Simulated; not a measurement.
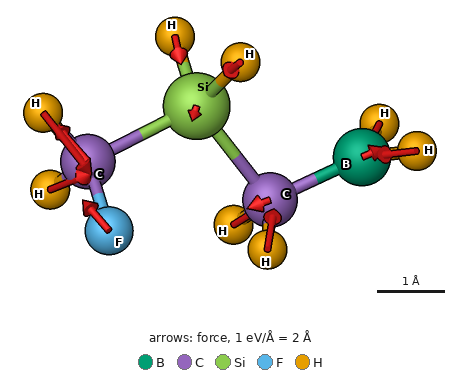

Starting geometry of C$_{2}$H$_{8}$BFSi with the computed forces as red arrows. Style: ball-and-stick. Shown from a free direction.

The start comes from PBE-D4/def2-SVP.

The calculation used RKS PBE0-D4/def2-TZVP. (force threshold 0.005 eV/Å; at most 150 steps)

Is this structure relaxed? If not, where do the atoms go?

It isn't relaxed: the largest force vector, on an H atom, is 0.63 eV/Å. The final displacements have little in common with the starting forces (cosine between the two patterns 0.25). The F atom moves most after the best rigid fit: 0.13 Å. By element the largest moves are F 0.13 Å, H 0.11 Å, Si 0.06 Å, C 0.05 Å, B 0.04 Å. Among the contacts that change: C–Si 1.911 → 1.889 Å, B–H 1.219 → 1.198 Å, H–Si 1.502 → 1.485 Å, C–H 1.111 → 1.095 Å. Bond angles that change, for instance: C–Si–C 106.3° → 108.7°. The energy falls by 5.06 kJ/mol in 11 accepted moves (12 points after the start). Largest force component: 0.51 eV/Å at the start, 0.004 eV/Å at the end. The line search rejected the trial step at point 10 of the run, counted from 0. The forces were under the threshold at step 6 (counted from 0), but the run went on from there. Cost: 35 s on 4 threads of Arm Neoverse V2, with other jobs on the host.
